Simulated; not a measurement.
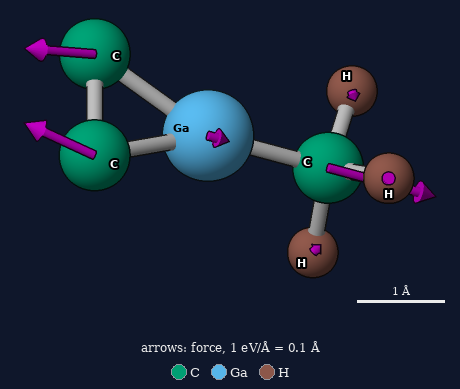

Starting geometry of C$_{3}$H$_{3}$Ga with the computed forces as purple arrows. A ball-and-stick model, seen at a tilt.



All numbers below come from an electronic-structure code, RKS PBE-D4/def2-SVP.

Input file:
```yaml
crystal:
  periodic: [false, false, false]
  atoms:
    - {symbol: C, position_ang: [-0.348234, 0.799792, -0.401624]}
    - {symbol: Ga, position_ang: [0.215630, -0.501240, 0.248136]}
    - {symbol: C, position_ang: [1.043007, -1.348242, 1.359834]}
    - {symbol: C, position_ang: [0.457488, -2.101238, 0.370575]}
    - {symbol: H, position_ang: [0.080990, 0.814470, -1.465972]}
    - {symbol: H, position_ang: [0.040438, 1.655291, 0.259812]}
    - {symbol: H, position_ang: [-1.489319, 0.681168, -0.370763]}
basis:
  gaussian: {orbitals: def2-SVP}
hamiltonian: {xc: pbe, dispersion: d4}
relax: {f_tol: 0.03, max_steps: 250}
```

Run as
```bash
dft run in.yaml --threads 2 --pin off --events-out ev --progress --plain --max-ram 4352MiB
```

What follows when this structure is relaxed?

Answer. It isn't relaxed: the largest force vector, on C1, is 14.14 eV/Å. The final displacements follow the starting forces only in part (cosine between the two patterns 0.70). The largest moves after the best rigid fit, 0.51 Å, are those of C3 and C4. Largest moves by element: C 0.51 Å, H 0.32 Å, Ga 0.15 Å. Some distances before and after: C1–Ga2 1.560 → 1.943 Å, Ga2–C3 1.624 → 1.939 Å, C3–C4 1.374 → 1.293 Å, C1–H5 1.148 → 1.107 Å. Bond angles that change, for instance: C3–Ga2–C4 50.1° → 39.0°, Ga2–C4–C3 65.0° → 70.6°, C1–Ga2–C4 155.2° → 160.8°. Over 5 geometry steps the energy falls by 118.9 kcal/mol. The largest force component goes from 12 to 0.0027 eV/Å.

A run of the calculation behind this (7 atoms in its input) took 13 s on 2 threads of Intel Xeon Platinum 8259CL. The host was shared, so the time is rough. The program was a development build.
